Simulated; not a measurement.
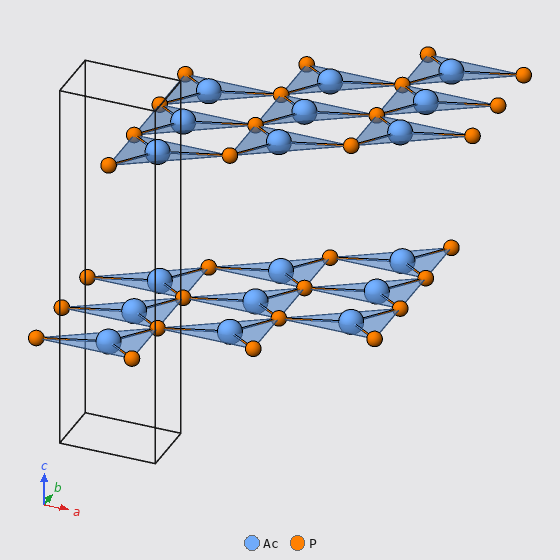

Polyhedra are drawn about Ac (bonds: Ac–P below 3.2 Å); other atoms are plain spheres.

AcP (space group P6_3/mmc, No. 194). Coordinates: the geometry relaxed at fixed volume with DFT PBEsol, scalar-relativistic, plane waves, PAW; the starting structure was generated, so it need not be a known form of this composition.

What figure surrounds each Ac atom, and what does it share with the other drawn polyhedra?

Answer. Ac: AcP3 triangle, sharing corners with six neighbours.

How do these polyhedra hang together as a whole?

Answer. They form layers of corner-sharing triangles parallel to (001).

A run of the PBEsol fixed-volume relaxation behind this (4 atoms in its input) needed 46 s on 4 threads (processor not recorded). The program was a development build.
